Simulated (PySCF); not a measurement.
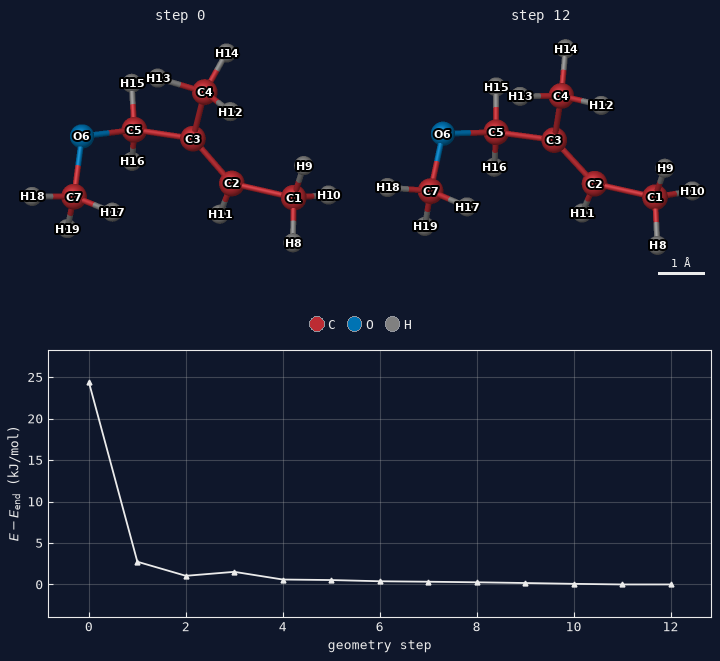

First and last geometry of a relaxation of C₆H₁₂O, with the history of the run. A ball-and-stick model, seen at a tilt.

The start comes from GFN2-xTB. Its atoms were then displaced at random by about 0.01 Å.

These are results of PBE0-D3(BJ)/def2-SVP geometry optimisation, gas phase in PySCF, not measurements. 

> What do the curves and the structures tell?

It converged. H13 moves most after the best rigid fit: 0.50 Å. Largest moves by element: H 0.50 Å, C 0.14 Å, O 0.10 Å. Near-neighbour distances that change, for instance: C4–H14 1.046 → 1.104 Å, C1–H10 1.057 → 1.103 Å, C4–H13 1.141 → 1.101 Å, C5–H16 1.076 → 1.109 Å. Among the angles between lasting bonds that change: C3–C4–H13 105.8° → 109.9°, H8–C1–H10 109.2° → 106.3°, H12–C4–H14 110.8° → 108.1°. Among other motions, groups turn about C3–C4 by about 25°. The energy falls by 24.4 kJ/mol in 12 geometry steps.

| step | E − E(0), kJ/mol |
| --- | --- |
| 0 | 0.00 |
| 1 | -21.66 |
| 2 | -23.36 |
| 3 | -22.88 |
| 4 | -23.80 |
| 5 | -23.87 |
| 6 | -24.01 |
| 7 | -24.07 |
| 8 | -24.14 |
| 9 | -24.22 |
| 10 | -24.32 |
| 11 | -24.40 |
| 12 | -24.40 |

Time and hardware: the PBE0-D3(BJ)/def2-SVP geometry optimisation behind this (19 atoms in its input) took 3.1 min on one thread of Intel Xeon Platinum 8375C, with a peak memory of 0.65 GiB. The host was shared, so the time is rough.
